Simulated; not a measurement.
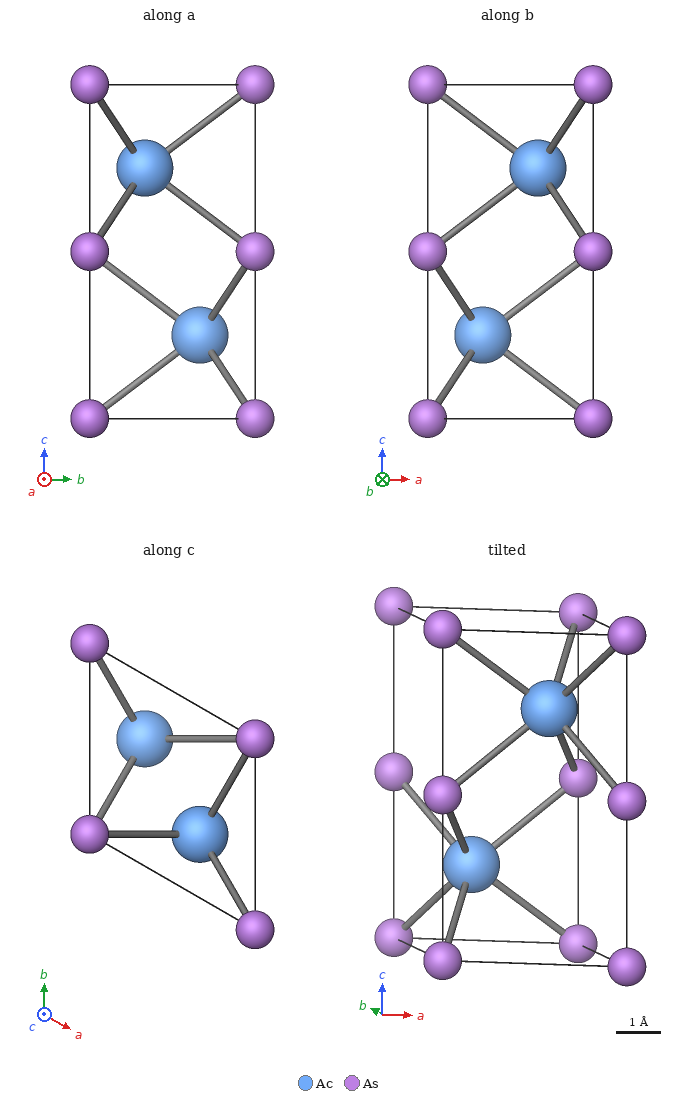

A ball-and-stick rendering, viewed along the a axis, along the b axis, along the c axis and slightly off an axis. The parallelepiped is the conventional unit cell.

Lattice parameters: a = 4.434 Å, b = 4.434 Å, c = 7.757 Å, α = 90.00°, β = 90.00°, γ = 120.00°.

> Express the structure as a table of Wyckoff sites.

Space group P6_3/mmc (No. 194).
```csv
atom,site,x,y,z
Ac,2c,0.3333,0.6667,0.2500
As,2a,0.0000,0.0000,0.0000
```

Provenance: a structure type filled with these elements by a generator (whether the compound takes this form wasn't checked). The cell was then strained or its atoms displaced on purpose. It was relaxed at fixed volume with DFT PBE, scalar-relativistic, plane waves, PAW.

Timing: the PBE fixed-volume relaxation behind this (4 atoms in its input) took 31 s of wall time on 2 threads of Intel Xeon Platinum 8375C (Ice Lake), with a peak memory of 1 GiB. The host was shared, so the time is rough. The program was a development build.
